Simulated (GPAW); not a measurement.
# Magnetic state of free-standing triangular Fe monolayer, spacing 2.822 A from several starts

A self-consistent run ends on one state, which hangs on the start. Several orders of free-standing triangular Fe monolayer, spacing 2.822 A are started in GPAW and their energies compared.

Method: LDA; plane waves with GPAW's PAW setups, scalar-relativistic, in GPAW 26.7.0.

**1. Set-up**

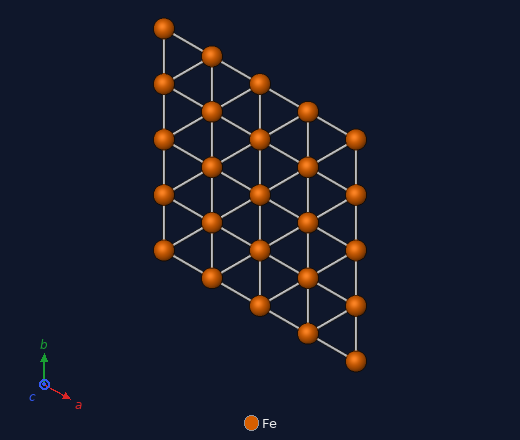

The cell as given, from above (iron orange). 4×4×1 cells are drawn. Some periodic images of atoms are drawn too.

The cell holds 1 atom: 1 Fe. Its edges and angles: a = 2.822 Å, b = 2.822 Å, c = 14.000 Å, α = 90.0°, β = 90.0°, γ = 120.0°. model lattice. Vacuum lies along c.

The settings of this session are not all sound (see the inputs), so it shows what such settings give, not the properties of the crystal.

**2. Order 1, typed as ferro +**

The parallel start comes first: it fits the smallest cell, keeps the most symmetry and shows whether parallel moments form.

order1.py

```python
import json
import numpy as np
from ase import Atoms
from ase.parallel import paropen, parprint
from gpaw import GPAW

atoms = Atoms(['Fe'],
    cell=[[2.822, 0.0, 0.0],
         [-1.411, 2.443924, 0.0],
         [0.0, 0.0, 14.0]],
    scaled_positions=[[0.0, 0.0, 0.5]],
    pbc=True,
    magmoms=[2.8])
atoms.calc = GPAW(mode={'name': 'pw', 'ecut': 280.0},
    xc='LDA',
    kpts={'size': (12, 12, 1), 'gamma': True},
    occupations={'name': 'fermi-dirac', 'width': 0.15},
    convergence={'density': 0.0001, 'energy': 1e-05},
    maxiter=200,
    symmetry={'tolerance': 1e-4},
    txt='order1.txt')
e = atoms.get_potential_energy(force_consistent=True)
res = {'free_energy': e, 'energy_sigma0': atoms.get_potential_energy(), 'fermi_energy': atoms.calc.get_fermi_level()}
res['moments'] = atoms.get_magnetic_moments().tolist()
res['total'] = atoms.get_magnetic_moment()
parprint('site moments (muB):', np.round(res['moments'], 3))
parprint(f"total moment: {res['total']:.3f} muB")
parprint(f'free energy: {e:.6f} eV')
atoms.calc.write('order1.gpw')
with paropen('results.json', 'w') as f:
    json.dump(res, f)
```

Launch:

```console
$ OMP_NUM_THREADS=1 python3 order1.py > order1.log
```

Numbers of over 12 decimals in the logs are rounded to 6 here.

What it wrote:

```text
site moments (muB): [2.978]
total moment: 3.195 muB
free energy: -7.063637 eV

--- order1.txt ---
Input parameters:
  mode=PW(ecut=280.0),
  convergence={'density': 0.0001, 'energy': 1e-05},
  kpts=MonkhorstPack(size=(12, 12, 1), gamma=True),
  maxiter=200,
  occupations=Occupations(name='fermi-dirac', width=0.15),
  symmetry=Symmetry(tolerance=0.0001),
  xc=XC(name='LDA')

Diagonalizing LCAO Hamiltonian
Converting LCAO to pw mode

       Fe

Atoms  # Å, Bohr magnetons
|   | symbol |        x |        y |        z |    initial magnetic moments |
|---|--------|----------|----------|----------|-----------------------------|
| 0 |     Fe | 0.000000 | 0.000000 | 7.000000 | ( 0.0000,  0.0000,  2.8000) |

Unit cell  # Å
| periodic |         x |        y |         z |   lengths |     angles |
|----------|-----------|----------|-----------|-----------|------------|
|      yes |  2.822000 | 0.000000 |  0.000000 |  2.822000 |  90.000000 |
|      yes | -1.411000 | 2.443924 |  0.000000 |  2.822000 |  90.000000 |
|      yes |  0.000000 | 0.000000 | 14.000000 | 14.000000 | 119.999997 |

Number of symmetries: 24

BZ-sampling:
  Number of BZ points: 144
  Number of IBZ points: 19

  Monkhorst-Pack size: [12, 12, 1]
  Monkhorst-Pack shift: [0.041667, 0.041667, 0.0]

K-points  # in reciprocal-cell coordinates
|     |                                coordinates |     weight |
|-----|--------------------------------------------|------------|
|   0 | ( -0.00000000,  -0.00000000,   0.00000000) | 0.00694444 |
|   1 | (  0.08333333,  -0.00000000,   0.00000000) | 0.04166667 |
|   2 | (  0.16666667,  -0.08333333,   0.00000000) | 0.04166667 |
|   3 | (  0.16666667,  -0.00000000,   0.00000000) | 0.04166667 |
|   4 | (  0.25000000,  -0.08333333,   0.00000000) | 0.08333333 |
|   5 | (  0.25000000,  -0.00000000,   0.00000000) | 0.04166667 |
|   6 | (  0.33333333,  -0.16666667,   0.00000000) | 0.04166667 |
|   7 | (  0.33333333,  -0.08333333,   0.00000000) | 0.08333333 |
|   8 | (  0.33333333,  -0.00000000,   0.00000000) | 0.04166667 |
|   9 | (  0.33333333,   0.33333333,   0.00000000) | 0.01388889 |
| ... |                                            |            |
|  18 | (  0.50000000,   0.50000000,   0.00000000) | 0.02083333 |

Plane wave coefficients: 1042
Cutoff: 280.0 eV

Spin-components: 2 (collinear spins)
Bands:           9
Projectors:      6
Spin-degeneracy: 1
Datatype:        complex128

Parallelization:
  kpt:    1
  domain: 1
  band:   1

Density:
  Valence electrons: 8.0
  Components: 2
  Grid points: [12 12 56]
  Charge: 0.0  # |e|

Potential:
  Grid points: [12 12 56]

species:
  Fe:
    name:    Iron
    Z:       26.0
    valence: 8
    core:    18
    charge:  0.0  # [|e|]
    compensation charges:
      type: gauss
      rc: 0.33  # [Å]
      lmax: 2
    cutoffs:
      filter: 2.06  # [Å]
      core: 2.67  # [Å]
    projectors
    | kind |    occ | energy [eV] | rcut [Å] |
    |------|--------|-------------|----------|
    |   4s |  2.000 |      -5.481 |    1.164 |
    |   4p |  0.000 |      -1.431 |    1.058 |
    |   3d |  6.000 |      -7.753 |    1.058 |
    |    s |        |      21.730 |    1.164 |
    |    p |        |      25.780 |    1.058 |
    |    d |        |      19.459 |    1.058 |

    Using partial waves for Fe as LCAO basis

Reference energy: -34557.939371  # eV

eigensolver:
  PPCG
  Converge bands: occupied
  niter=2

density mixing:
  MSR1-Mixer
  Pratt-step length: 0.05
  Maximum mixing coefficient: 0.75
  Old densities: 10
  SVD Regularization: 0.005
  Good broyden scale: 1.0
  Trust region scale: 1.0
  Backstep threshold: 4.0
  History deletion threshold: 6.0
  Fourier metric: weight=20.0, sigma=0.015

occupation numbers:
  Fermi-Dirac:
    width: 0.1500  # eV

poisson solver:
  ecut: 2240.0  # eV

xc functional:
  name: None

convergence criteria:
- Maximum integral of absolute [dens]ity change: 0.0001 electrons / valence electron
- Maximum [total energy] change in last 3 cyles: 1e-05 eV / valence electron
- Maximum integral of absolute [eigenst]ate change: 4e-08 eV^2 / valence electron
maximum number of iterations: 200

SCF iterations
|iter     |      energy | eigst |  dens |  magmom |
|---------|-------------|-------|-------|---------|
|iter:   1|       0s |   -7.262558 | -0.00 |       |  +2.8044|
|iter:   2|       1s |   -7.137115 | -1.62 | -0.73 |  +2.8139|
|iter:   3|       1s |   -6.947699 | -1.27 | -0.78 |  +2.9549|
|iter:   4|       1s |   -6.959673 | -2.08 | -1.15 |  +3.0863|
|iter:   5|       1s |   -6.969224 | -2.74 | -1.53 |  +3.1644|
|iter:   6|       1s |   -6.971382 | -3.09 | -1.93 |  +3.1999|
|iter:   7|       2s |   -6.971449 | -4.00 | -2.63 |  +3.1974|
|iter:   8|       2s |   -6.971486 | -4.46 | -2.82 |  +3.1953|
|iter:   9|       2s |   -6.971487c| -5.03 | -3.47 |  +3.1950|
|iter:  10|       2s |   -6.971488c| -5.43 | -4.30c|  +3.1949|
|iter:  11|       2s |   -6.971487c| -5.89 | -4.37c|  +3.1949|
|iter:  12|       3s |   -6.971487c| -6.27 | -4.97c|  +3.1948|
|iter:  13|       3s |   -6.971487c| -6.65 | -5.30c|  +3.1948|
|iter:  14|       3s |   -6.971487c| -7.01 | -5.72c|  +3.1948|
|iter:  15|       3s |   -6.971487c| -7.35 | -5.72c|  +3.1948|
|iter:  16|       3s |   -6.971487c| -7.61c| -6.04c|  +3.1948|

Converged in 16 steps
Energy contributions relative to reference atoms: (reference = -34557.939371)

Energy contributions:
  Kinetic:           8.289547
  Coulomb:          -7.399743
  Zero:              0.238514
  External:          0.000000
  Xc:               -8.007656
  Entropy:          -0.184300
  Spinorbit:         0.000000
  ----------------------------
  Free energy:      -7.063637
  Extrapolated:     -6.971487

dipole moment: (-3.435597, -5.950630, -0.000071)  # |e|*Ang

Total magnetic moment: (0.000000, 0.000000, 3.194844)

Local magnetic moments
|        x |        y |        z |
|----------|----------|----------|
| 0.000000 | 0.000000 | 2.977988 |  # Fe   0

Fermi level: -2.677
Eigenvalues  # (at kpt = [-0.000, -0.000, 0.000])
| band index |      eig [eV] | occ [0-1] |      eig [eV] | occ [0-1] |
|------------|---------------|-----------|---------------|-----------|
|          0 |        -7.924 |     1.000 |        -7.170 |     1.000 |
|          1 |        -5.457 |     1.000 |        -2.876 |     0.791 |
|          2 |        -4.990 |     1.000 |        -2.363 |     0.110 |
|          3 |        -4.990 |     1.000 |        -2.362 |     0.110 |
|          4 |        -4.469 |     1.000 |        -2.013 |     0.012 |
|          5 |        -4.469 |     1.000 |        -1.556 |     0.001 |
|          6 |        -2.353 |     0.104 |        -1.556 |     0.001 |
|          7 |         1.354 |     0.000 |         1.474 |     0.000 |
|          8 |         2.482 |     0.000 |         2.535 |     0.000 |

No gap
No difference between direct/indirect transitions
```

The job ended after 4.4 s (1 MPI rank of AMD EPYC 9R45, shared host; peak memory 0.14 GiB).

Spin moment in the augmentation sphere by atom:

```tsv
atom	spin moment in the augmentation sphere (μB)
Fe1	2.98
```

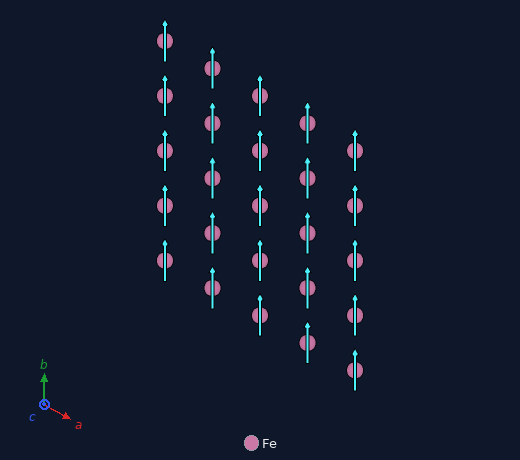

Spin moment in the augmentation sphere as arrows, the longest 2.98 μB. Up and down stand for the sign. Arrows give size and sign along the axis of quantisation, drawn up and down the page. 4×4×1 cells are drawn. Some periodic images of atoms are drawn too.

Numbers from this step:

```
magnetization : 3.195 μB
final state   : ferromagnetic
```

After 16 cycles the largest moment stands at 2.98 μB.

**3. Run 2 (antiferro q=(0,1/2,0) +-)**

Another pattern of signs weighs the neighbour shells otherwise.

This order needs a doubled cell of 2 atoms. Its mesh is chosen so that both cells sample the same points.

order2.py is the script of step 2 with these lines changed:

```diff
@@ -6,12 +6,13 @@
 
-atoms = Atoms(['Fe'],
+atoms = Atoms(['Fe', 'Fe'],
     cell=[[2.822, 0.0, 0.0],
-         [-1.411, 2.443924, 0.0],
+         [-2.822, 4.887848, 0.0],
          [0.0, 0.0, 14.0]],
-    scaled_positions=[[0.0, 0.0, 0.5]],
+    scaled_positions=[[0.0, 0.0, 0.5],
+         [0.0, 0.5, 0.5]],
     pbc=True,
-    magmoms=[2.8])
+    magmoms=[2.8, -2.8])
 atoms.calc = GPAW(mode={'name': 'pw', 'ecut': 280.0},
     xc='LDA',
-    kpts={'size': (12, 12, 1), 'gamma': True},
+    kpts={'size': (12, 6, 1), 'gamma': True},
     occupations={'name': 'fermi-dirac', 'width': 0.15},
@@ -20,3 +21,3 @@
     symmetry={'tolerance': 1e-4},
-    txt='order1.txt')
+    txt='order2.txt')
 e = atoms.get_potential_energy(force_consistent=True)
@@ -28,3 +29,3 @@
 parprint(f'free energy: {e:.6f} eV')
-atoms.calc.write('order1.gpw')
+atoms.calc.write('order2.gpw')
 with paropen('results.json', 'w') as f:
```

Launch:

```console
$ OMP_NUM_THREADS=1 python3 order2.py > order2.log
```

What it wrote:

```text
site moments (muB): [ 2.868 -2.868]
total moment: 0.000 muB
free energy: -13.863453 eV

--- order2.txt ---
Input parameters:
  mode=PW(ecut=280.0),
  convergence={'density': 0.0001, 'energy': 1e-05},
  kpts=MonkhorstPack(size=(12, 6, 1), gamma=True),
  maxiter=200,
  occupations=Occupations(name='fermi-dirac', width=0.15),
  symmetry=Symmetry(tolerance=0.0001),
  xc=XC(name='LDA')

Diagonalizing LCAO Hamiltonian
Converting LCAO to pw mode

         Fe
          Fe

Atoms  # Å, Bohr magnetons
|   | symbol |         x |        y |        z |    initial magnetic moments |
|---|--------|-----------|----------|----------|-----------------------------|
| 0 |     Fe |  0.000000 | 0.000000 | 7.000000 | ( 0.0000,  0.0000,  2.8000) |
| 1 |     Fe | -1.411000 | 2.443924 | 7.000000 | ( 0.0000,  0.0000, -2.8000) |

Unit cell  # Å
| periodic |         x |        y |         z |   lengths |     angles |
|----------|-----------|----------|-----------|-----------|------------|
|      yes |  2.822000 | 0.000000 |  0.000000 |  2.822000 |  90.000000 |
|      yes | -2.822000 | 4.887848 |  0.000000 |  5.644001 |  90.000000 |
|      yes |  0.000000 | 0.000000 | 14.000000 | 14.000000 | 119.999997 |

Number of symmetries: 4

BZ-sampling:
  Number of BZ points: 72
  Number of IBZ points: 38

  Monkhorst-Pack size: [12, 6, 1]
  Monkhorst-Pack shift: [0.041667, 0.083333, 0.0]

Plane wave coefficients: 2068
Cutoff: 280.0 eV

Spin-components: 2 (collinear spins)
Bands:           14
Projectors:      12
Spin-degeneracy: 1
Datatype:        complex128

Parallelization:
  kpt:    1
  domain: 1
  band:   1

Density:
  Valence electrons: 16.0
  Components: 2
  Grid points: [12 24 56]
  Charge: 0.0  # |e|

Potential:
  Grid points: [12 24 56]

[... setups left out ...]
Reference energy: -69115.878741  # eV

eigensolver:
  PPCG
  Converge bands: occupied
  niter=2

density mixing:
  MSR1-Mixer
  Pratt-step length: 0.05
  Maximum mixing coefficient: 0.75
  Old densities: 10
  SVD Regularization: 0.005
  Good broyden scale: 1.0
  Trust region scale: 1.0
  Backstep threshold: 4.0
  History deletion threshold: 6.0
  Fourier metric: weight=20.0, sigma=0.015

occupation numbers:
  Fermi-Dirac:
    width: 0.1500  # eV

poisson solver:
  ecut: 2240.0  # eV

xc functional:
  name: None

convergence criteria:
- Maximum integral of absolute [dens]ity change: 0.0001 electrons / valence electron
- Maximum [total energy] change in last 3 cyles: 1e-05 eV / valence electron
- Maximum integral of absolute [eigenst]ate change: 4e-08 eV^2 / valence electron
maximum number of iterations: 200

SCF iterations
|iter     |      energy | eigst |  dens |  magmom |
|---------|-------------|-------|-------|---------|
|iter:   1|       0s |  -14.184804 | -0.02 |       |  +0.0000|
|iter:   2|       1s |  -13.953054 | -1.45 | -0.75 |  +0.0000|
|iter:   3|       3s |  -13.583508 | -1.08 | -0.81 |  -0.0000|
|iter:   4|       4s |  -13.585145 | -1.94 | -1.19 |  +0.0000|
|iter:   5|       5s |  -13.601025 | -2.45 | -1.51 |  -0.0000|
|iter:   6|       6s |  -13.608972 | -2.96 | -1.86 |  +0.0000|
|iter:   7|       7s |  -13.609832 | -3.67 | -2.59 |  -0.0000|
|iter:   8|       8s |  -13.609946 | -4.00 | -2.69 |  +0.0000|
|iter:   9|       9s |  -13.609985c| -4.61 | -3.28 |  -0.0000|
|iter:  10|      10s |  -13.609995c| -5.07 | -3.54 |  +0.0001|
|iter:  11|      11s |  -13.610013c| -5.51 | -3.16 |  -0.0000|
|iter:  12|      12s |  -13.610036c| -5.91 | -4.08c|  -0.0000|
|iter:  13|      13s |  -13.610039c| -6.32 | -4.43c|  -0.0000|
|iter:  14|      14s |  -13.610044c| -6.65 | -4.41c|  -0.0000|
|iter:  15|      15s |  -13.610045c| -7.03 | -5.15c|  +0.0000|
|iter:  16|      16s |  -13.610047c| -7.31 | -5.18c|  +0.0000|
|iter:  17|      17s |  -13.610047c| -7.58c| -5.15c|  +0.0000|

Converged in 17 steps
Energy contributions relative to reference atoms: (reference = -69115.878741)

Energy contributions:
  Kinetic:          14.783198
  Coulomb:         -13.293746
  Zero:              0.476458
  External:          0.000000
  Xc:              -15.322551
  Entropy:          -0.506812
  Spinorbit:         0.000000
  ----------------------------
  Free energy:     -13.863453
  Extrapolated:    -13.610047

dipole moment: (-6.881975, -11.919981, -0.000140)  # |e|*Ang

Total magnetic moment: (0.000000, 0.000000, 0.000001)

Local magnetic moments
|        x |        y |         z |
|----------|----------|-----------|
| 0.000000 | 0.000000 |  2.868305 |  # Fe   0
| 0.000000 | 0.000000 | -2.868304 |  # Fe   1

Fermi level: -2.640
Eigenvalues  # (at kpt = [-0.000, 0.000, 0.000])
| band index |      eig [eV] | occ [0-1] |      eig [eV] | occ [0-1] |
|------------|---------------|-----------|---------------|-----------|
|          0 |        -7.602 |     1.000 |        -7.602 |     1.000 |
|          1 |        -5.795 |     1.000 |        -5.795 |     1.000 |
|          2 |        -5.364 |     1.000 |        -5.364 |     1.000 |
|          3 |        -5.290 |     1.000 |        -5.290 |     1.000 |
|          4 |        -4.578 |     1.000 |        -4.578 |     1.000 |
|          5 |        -4.555 |     1.000 |        -4.555 |     1.000 |
|          6 |        -3.239 |     0.982 |        -3.239 |     0.982 |
|          7 |        -2.512 |     0.298 |        -2.512 |     0.298 |
|          8 |        -2.388 |     0.157 |        -2.388 |     0.157 |
|          9 |        -2.200 |     0.050 |        -2.200 |     0.050 |
|         10 |        -1.813 |     0.004 |        -1.813 |     0.004 |
|         11 |        -1.669 |     0.002 |        -1.669 |     0.002 |
|         12 |        -1.306 |     0.000 |        -1.306 |     0.000 |
|         13 |         1.422 |     0.000 |         1.422 |     0.000 |

No gap
No difference between direct/indirect transitions
```

Run time: 20 s. Hardware: 1 MPI rank; peak memory 0.21 GiB.

Spin moment in the augmentation sphere by atom:

```tsv
atom	spin moment in the augmentation sphere (μB)
Fe1	2.87
Fe2	-2.87
```

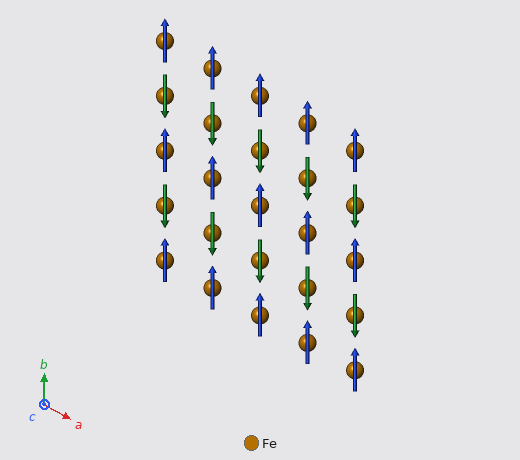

Spin moment in the augmentation sphere as arrows, the longest 2.87 μB. Up and down stand for the sign. Arrows give size and sign along the axis of quantisation, drawn up and down the page. The two directions have two colours. 4×2×1 cells are drawn. Some periodic images of atoms are drawn too.

Numbers from this step:

| Property | Result |
| --- | --- |
| magnetization | 0 μB |
| final state | antiferromagnetic |

It lies 132 meV a seeded atom over the first start, and its largest moment is 2.87 μB against 2.98 μB.

**4. Order 3, typed as no spin polarisation**

A run without seeds gives the energy of the state without moments.

nospin.py

```python
import json
import numpy as np
from ase import Atoms
from ase.parallel import paropen, parprint
from gpaw import GPAW

atoms = Atoms(['Fe'],
    cell=[[2.822, 0.0, 0.0],
         [-1.411, 2.443924, 0.0],
         [0.0, 0.0, 14.0]],
    scaled_positions=[[0.0, 0.0, 0.5]],
    pbc=True)
atoms.calc = GPAW(mode={'name': 'pw', 'ecut': 280.0},
    xc='LDA',
    kpts={'size': (12, 12, 1), 'gamma': True},
    occupations={'name': 'fermi-dirac', 'width': 0.15},
    convergence={'density': 0.0001, 'energy': 1e-05},
    maxiter=200,
    symmetry={'tolerance': 1e-4},
    txt='nospin.txt')
e = atoms.get_potential_energy(force_consistent=True)
res = {'free_energy': e, 'energy_sigma0': atoms.get_potential_energy(), 'fermi_energy': atoms.calc.get_fermi_level()}
parprint(f'free energy: {e:.6f} eV')
atoms.calc.write('nospin.gpw')
with paropen('results.json', 'w') as f:
    json.dump(res, f)
```

Launch:

```console
$ OMP_NUM_THREADS=1 python3 nospin.py > nospin.log
```

What it wrote:

```text
free energy: -6.012003 eV

--- nospin.txt ---
Input parameters:
  mode=PW(ecut=280.0),
  convergence={'density': 0.0001, 'energy': 1e-05},
  kpts=MonkhorstPack(size=(12, 12, 1), gamma=True),
  maxiter=200,
  occupations=Occupations(name='fermi-dirac', width=0.15),
  symmetry=Symmetry(tolerance=0.0001),
  xc=XC(name='LDA')

Diagonalizing LCAO Hamiltonian
Converting LCAO to pw mode

       Fe

Atoms  # Å, Bohr magnetons
[...]
|------------|---------------|-----------|
|          0 |        -7.614 |     2.000 |
|          1 |        -4.175 |     1.979 |
|          2 |        -3.992 |     1.932 |
|          3 |        -3.992 |     1.932 |
|          4 |        -3.156 |     0.195 |
|          5 |        -3.156 |     0.195 |
|          6 |        -2.177 |     0.000 |
|          7 |         1.441 |     0.000 |
|          8 |         2.554 |     0.000 |

No gap
No difference between direct/indirect transitions


[key lines of the parts left out:]
Free energy:      -6.012003
Converged in 16 steps
dipole moment: (-3.437948, -5.954702, -0.000071)  # |e|*Ang
Fermi level: -3.491
```

The job ended after 3 s (1 MPI rank; peak memory 0.13 GiB).

Read from the output:

```yaml
final_state: non-magnetic (no spin polarisation)
```

It lies 1052 meV a seeded atom over the first start.

**5. Energies of the orders**

These are free energies at a smearing of 0.15 eV, so its entropy term is in the differences. They are divided by the number of seeded atoms, so that cells of unlike size compare. Wavevectors q in the names are fractions of the reciprocal vectors of the first run's cell.

Orders:

```tsv
start	final state	typed order kept	energy over the lowest (meV a seeded atom)	largest site moment (μB)	net moment (μB a primitive cell)	mesh matched	CPU time (s)
ferro +	ferromagnetic	yes	0	2.978	3.195	yes	4.33
antiferro q=(0,1/2,0) +-	antiferromagnetic	yes	131.9	2.868	0	yes	19.58
no spin polarisation	non-magnetic	-	1052	0	0	yes	2.91
```

**6. Results**

```yaml
lowest_state_found: ferromagnetic (typed ferro +)
largest_site_moment: 2.98 μB
next_state: antiferromagnetic, 132 meV a seeded atom higher
energy_gained_by_spin_polarisation: 1052 meV a seeded atom
```

The lowest state found is ferromagnetic, reached from the start ferro +, with moments up to 2.98 μB. The next state costs 132 meV a seeded atom. Only 3 starts are shown; other collinear patterns, canted and longer-period orders are not.

[Logs and program files are shortened in this print: banners, set-up blocks, solver, clock and traceback lines can be left out without a mark of their own.]

[Logs are printed without paths, hosts, clocks, repeated set-up lines and the standing remarks that a program may print on its own settings, such as how far it seeks lower states.]

[Hosts, paths, dates, database ids (printed as entryN), source tags and the programs' standing remarks are cut or masked in the printed files.]

[Where a cell is said to come from a database of computed structures, the database is the Materials Project.]
